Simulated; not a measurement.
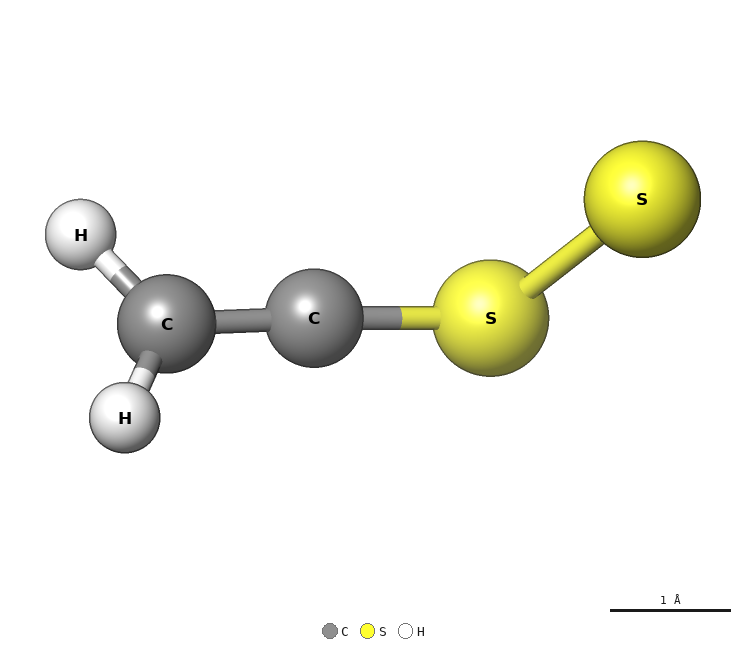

Rendered structure (ball-and-stick style). Every bond is drawn as one stick, whatever its order.

Question: Give the formula.

Answer: C₂H₂S₂, 6 atoms: 2 carbon, 2 hydrogen and 2 sulfur.

Question: How many atoms are distinct by symmetry?

Answer: 5: 1 C, 1 C, 1 S, 1 S, 2 H.

Question: Give the symmetry (Schoenflies symbol).

Answer: Cs.

Question: Count the bonded pairs by element.

Answer: 2 C–H, 1 C–C, 1 C–S, 1 S–S. Sticks follow a distance rule.

More results for the same structure follow; atom numbers are the same in all pictures, views and colours differ. Computed geometry: PBE0-D4/def2-TZVP optimisation. No frequency run is at hand to confirm it as a minimum.

### Geometry

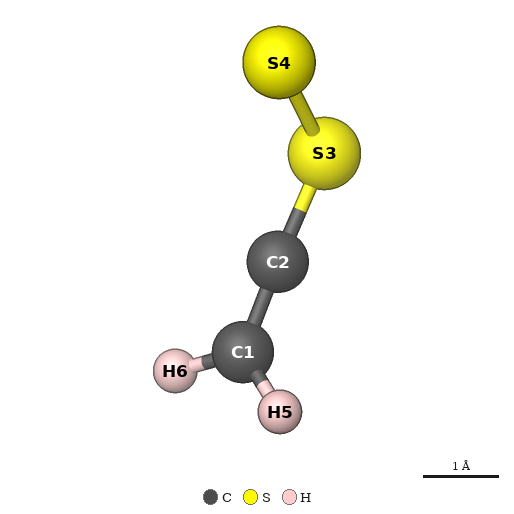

No frequency run is at hand to confirm it as a minimum.

Question: What is the geometry at C1?

Answer: C1 has 3 neighbours (C2 at 1.30, H5 at 1.09, H6 at 1.09 Å); the arrangement is trigonal planar.

Question: Describe the coordination of atom 3.

Answer: S3 has 2 neighbours (C2 at 1.58, S4 at 1.94 Å); the arrangement is bent.

Question: Describe the coordination of atom 2.

Answer: C2 has 2 neighbours (C1 at 1.30, S3 at 1.58 Å); the arrangement is linear.

### Electronic properties

No frequency run is at hand to confirm it as a minimum. Properties computed with RKS PBE0-D4/def2-TZVPP.

Question: Estimate the LUMO energy (Kohn–Sham orbital).

Answer: −2.45 eV.

Question: Give the HOMO energy (Kohn–Sham orbital) at this level.

Answer: −6.65 eV.

### Dipole moment

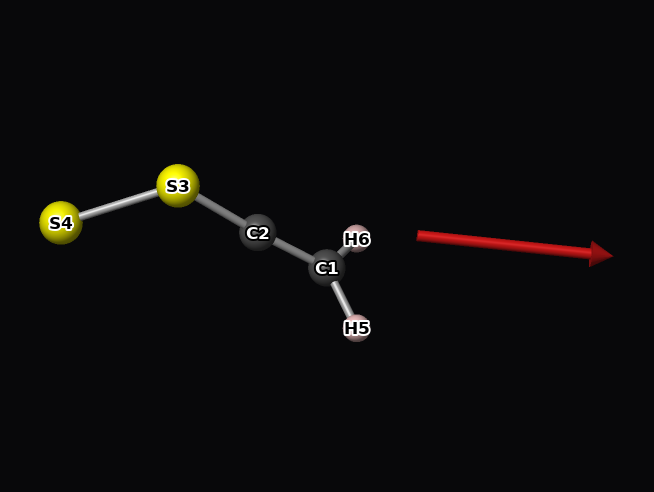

The arrow beside the molecule shows the direction of the dipole moment, from the negative to the positive end (its length means nothing). No frequency run is at hand to confirm it as a minimum. Level of theory: RKS PBE0-D4/def2-TZVP.

Question: How large is the dipole moment?

Answer: 3.90 D; it points from the side of S4 to the side of H5, H6 (the outermost atoms at the two ends).

### Charges

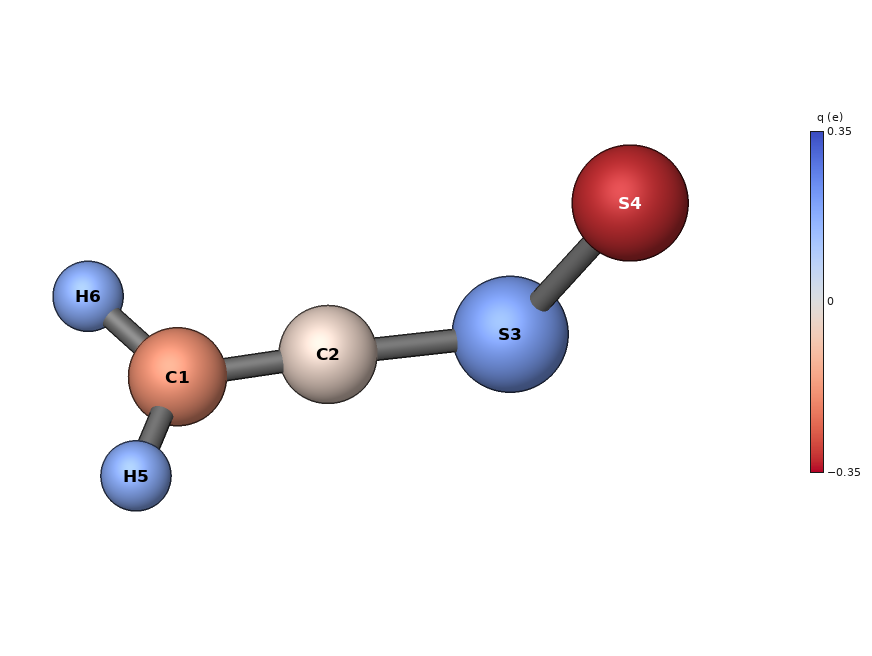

Atoms are coloured by their Mulliken charges. No frequency run is at hand to confirm it as a minimum. Level of theory: RKS PBE0-D4/def2-TZVP.

Question: Which atom carries the highest charge (most positive or least negative)?

Answer: S3 (0.20 e).

Question: And the lowest?

Answer: S4 (−0.32 e).

Give the Mulliken charges atom by atom.

| atom | value (e) |
| --- | --- |
| C1 | −0.19 |
| C2 | −0.04 |
| S3 | 0.20 |
| S4 | −0.32 |
| H5 | 0.17 |
| H6 | 0.17 |

Mulliken values depend strongly on the basis set and can even reverse the polarity of a bond.

Wall times with 6 atoms in the input: PBE0-D4/def2-TZVPP, 3 s; PBE0-D4/def2-TZVP, 25 s. They ran on 2 threads of Arm Neoverse V1. Launch command: `dft run in.yaml --threads 2 --pin off --events-out ev --progress --plain --max-ram 4352MiB`. Each time covers all that its run computed. The hosts were shared with other jobs. The program was a development build.
